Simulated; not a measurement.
A free Pt atom; electrons: [Xe] 4f14 5d8 6s1 6p1 (open shells shared over both j by 2j + 1). Theory: Dirac Kohn-Sham, PBE, spin-unpolarised, spherical densities, point nucleus (computed with the in-house radial solver).

Wanted: the large and small radial components of the 6s1/2 spinor.

The spinor has κ = −1: the large component has l = 0 and 5 radial nodes (r = 0.0202, 0.0810, 0.209, 0.475 and 1.14 bohr), the small one has l = 1. The small component carries 0.0066 % of the norm; ⟨r⟩ = 2.75 bohr and the eigenvalue is −7.88 eV.

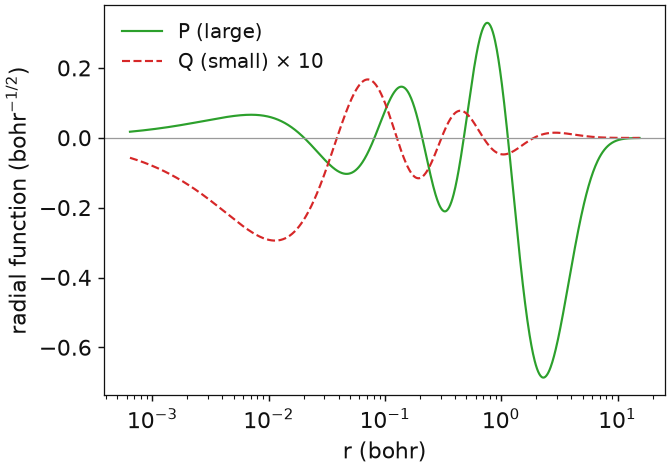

Timing: the run behind this needed 0.22 s of wall time on one thread (processor not recorded).
